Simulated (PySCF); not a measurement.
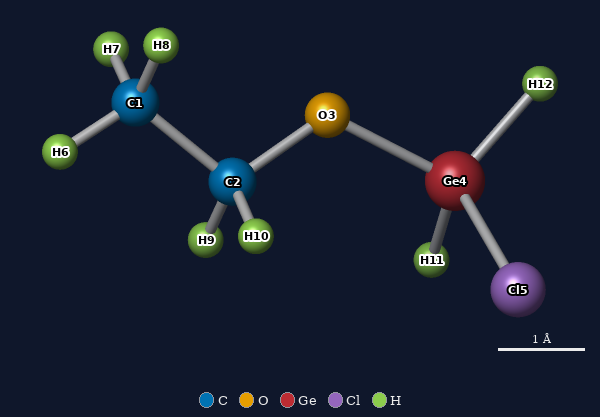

Fig. 1: The input geometry of run 1 (ball-and-stick view, seen at a tilt; atoms are numbered from 1 in the order of the input). Sticks mark near contacts. Bond lengths as drawn: Cl–Ge 2.16 Å, C–C 1.51 Å, C–H 1.10 to 1.11 Å, C–O 1.41 Å, Ge–H 1.53 to 1.54 Å and Ge–O 1.76 Å.

**What a change does: NMR shielding calculation on C₂H₇ClGeO**

System: C₂H₇ClGeO.
Method of run 1: GIAO PBE0/pcSseg-1 NMR shielding, non-relativistic, IEF-PCM acetonitrile (PySCF 2.14.0).

The geometry comes from this level: PBE0-D3(BJ)/def2-SVP. Text and figures count atoms from 1; the logs count them from 0 in places.

### The input, run 1
```
{"job": {"kind": "nmr", "xc": "PBE0", "basis": "pcSseg-1", "solvent": "acetonitrile", "pop": true}, "charge": 0, "multiplicity": 1}
C     -2.197273    -1.484883     0.039844
C     -0.839901    -1.931957    -0.446768
O      0.138726    -1.515232     0.483710
Ge     1.850381    -1.830876     0.197743
Cl     2.125240    -3.968239    -0.004195
H     -2.984568    -1.796433    -0.663057
H     -2.229261    -0.389573     0.138791
H     -2.414133    -1.922691     1.025367
H     -0.633504    -1.501831    -1.447378
H     -0.814601    -3.031972    -0.560267
H      2.301265    -1.211731    -1.134378
H      2.580803    -1.347324     1.449017
```

The first line tells a small driver script what to run in PySCF; the rest is the geometry in Å.

Launched with:
```bash
OMP_NUM_THREADS=1 python <driver script> task.json out
```

Hardware: 1 CPU thread, shared host.

### Output (run 1)
```
coarse grid: 46576 points
cycle   1  E = -2691.9187246268  dE = -3.147e-01  |g| = 1.122e+00  |ddm| = 3.066e+00
cycle   2  E = -2691.6925248502  dE =  2.262e-01  |g| = 1.563e+00  |ddm| = 1.689e+00
cycle   3  E = -2692.0488532696  dE = -3.563e-01  |g| = 2.674e-01  |ddm| = 1.231e+00
cycle   4  E = -2692.0609435429  dE = -1.209e-02  |g| = 7.187e-02  |ddm| = 2.084e-01
cycle   5  E = -2692.0616126908  dE = -6.691e-04  |g| = 8.866e-03  |ddm| = 5.279e-02
cycle   6  E = -2692.0616252042  dE = -1.251e-05  |g| = 3.434e-03  |ddm| = 9.223e-03
cycle   7  E = -2692.0616277306  dE = -2.526e-06  |g| = 5.505e-04  |ddm| = 2.742e-03
final grid: 96016 points
cycle   8  E = -2692.0615853822  dE = -1.614e-08  |g| = 5.570e-04  |ddm| = 1.116e-03
cycle   9  E = -2692.0615853587  dE =  2.346e-08  |g| = 6.526e-04  |ddm| = 9.472e-04
cycle  10  E = -2692.0615854574  dE = -9.868e-08  |g| = 8.349e-05  |ddm| = 5.182e-04
cycle  11  E = -2692.0615854586  dE = -1.231e-09  |g| = 1.559e-05  |ddm| = 5.839e-05
cycle  12  E = -2692.0615854587  dE = -3.593e-11  |g| = 1.694e-06  |ddm| = 1.084e-05
converged SCF energy = -2692.0615854587

GIAO shielding tensors (ppm)
atom      isotropic    diamagn.    paramagn.     s11        s22        s33       span
  0 C      165.295     247.326     -82.031    147.777    163.290    184.817     37.040
  1 C      121.168     242.735    -121.567     90.984    106.008    166.510     75.526
  2 O      266.061     404.466    -138.405    197.213    273.877    327.093    129.880
  3 Ge    1304.531    2756.905   -1452.373   1237.173   1277.620   1398.800    161.626
  4 Cl     961.465    1147.396    -185.931    834.326   1017.774   1032.295    197.969
  5 H       30.037      27.031       3.006     25.979     27.027     37.105     11.126
  6 H       29.869      31.026      -1.157     26.026     28.097     35.485      9.458
  7 H       29.903      28.339       1.564     26.030     28.377     35.303      9.274
  8 H       27.481      30.708      -3.227     22.197     27.665     32.582     10.385
  9 H       27.267      27.813      -0.546     20.752     29.332     31.715     10.963
 10 H       25.284      27.687      -2.403     18.512     20.800     36.540     18.029
 11 H       25.476      27.484      -2.008     18.627     20.547     37.253     18.626
```

For run 2 the input was changed thus:
```diff
-"solvent": "acetonitrile"
-"pop": true
+"solvent": "dimethylsulfoxide"
+"pop": false
```

Predict how the results change.

The total energy of run 2 is 0.04 kcal/mol lower: the change of the electrostatic solvation energy at this fixed geometry, without cavity or dispersion terms. Of all shieldings, the largest change is that of Cl5, by +0.2 ppm. The number of SCF iterations is the same.

### Output (run 2)
```
coarse grid: 46576 points
cycle   1  E = -2691.9188571521  dE = -3.148e-01  |g| = 1.122e+00  |ddm| = 3.066e+00
cycle   2  E = -2691.6932414426  dE =  2.256e-01  |g| = 1.562e+00  |ddm| = 1.687e+00
cycle   3  E = -2692.0489547596  dE = -3.557e-01  |g| = 2.670e-01  |ddm| = 1.229e+00
cycle   4  E = -2692.0610084077  dE = -1.205e-02  |g| = 7.180e-02  |ddm| = 2.080e-01
cycle   5  E = -2692.0616758072  dE = -6.674e-04  |g| = 8.840e-03  |ddm| = 5.267e-02
cycle   6  E = -2692.0616882180  dE = -1.241e-05  |g| = 3.428e-03  |ddm| = 9.189e-03
cycle   7  E = -2692.0616907356  dE = -2.518e-06  |g| = 5.482e-04  |ddm| = 2.740e-03
final grid: 96016 points
cycle   8  E = -2692.0616483871  dE = -1.629e-08  |g| = 5.541e-04  |ddm| = 1.112e-03
cycle   9  E = -2692.0616483641  dE =  2.303e-08  |g| = 6.485e-04  |ddm| = 9.406e-04
cycle  10  E = -2692.0616484615  dE = -9.746e-08  |g| = 8.272e-05  |ddm| = 5.144e-04
cycle  11  E = -2692.0616484628  dE = -1.206e-09  |g| = 1.552e-05  |ddm| = 5.791e-05
cycle  12  E = -2692.0616484628  dE = -3.774e-11  |g| = 1.692e-06  |ddm| = 1.080e-05
converged SCF energy = -2692.0616484628

GIAO shielding tensors (ppm)
atom      isotropic    diamagn.    paramagn.     s11        s22        s33       span
  0 C      165.299     247.335     -82.036    147.778    163.293    184.826     37.048
  1 C      121.167     242.733    -121.566     90.979    106.003    166.521     75.542
  2 O      266.119     404.476    -138.357    197.284    273.921    327.150    129.866
  3 Ge    1304.475    2756.905   -1452.430   1237.317   1277.503   1398.605    161.288
  4 Cl     961.625    1147.399    -185.774    834.545   1017.923   1032.407    197.862
  5 H       30.034      27.028       3.005     25.975     27.023     37.103     11.129
  6 H       29.870      31.028      -1.158     26.027     28.097     35.486      9.459
  7 H       29.905      28.342       1.564     26.032     28.379     35.305      9.273
  8 H       27.478      30.704      -3.226     22.193     27.662     32.578     10.385
  9 H       27.267      27.813      -0.546     20.752     29.332     31.716     10.964
 10 H       25.281      27.682      -2.400     18.509     20.797     36.538     18.029
 11 H       25.474      27.481      -2.007     18.625     20.545     37.251     18.626
```

### The two runs side by side

| quantity | run 1 | run 2 |
| --- | --- | --- |
| outcome | converged | converged |
| total energy (hartree) | −2692.061585 | −2692.061648 |
| HOMO (eV) | −8.12 | −8.12 |
| LUMO (eV) | 0.14 | 0.14 |
| dipole moment (D) | 2.30 | 2.31 |
| shielding of C1 (ppm) | 165.3 | 165.3 |
| shielding of O3 (ppm) | 266.1 | 266.1 |
| shielding of Ge4 (ppm) | 1304.5 | 1304.5 |
| shielding of Cl5 (ppm) | 961.5 | 961.6 |
| shielding of H6 (ppm) | 30.0 | 30.0 |
| shielding of H9 (ppm) | 27.5 | 27.5 |
| shielding of H11 (ppm) | 25.3 | 25.3 |
| SCF iterations | 12 | 12 |
| basis functions | 151 | 151 |
| wall time (shared host) | 49 s | 37 s |

For both runs: Spin–orbit coupling is left out, which matters for the heavy atoms.

Hardware for the timed runs behind this: one thread of Intel Xeon at 2.5 GHz. The machines were shared with other jobs.
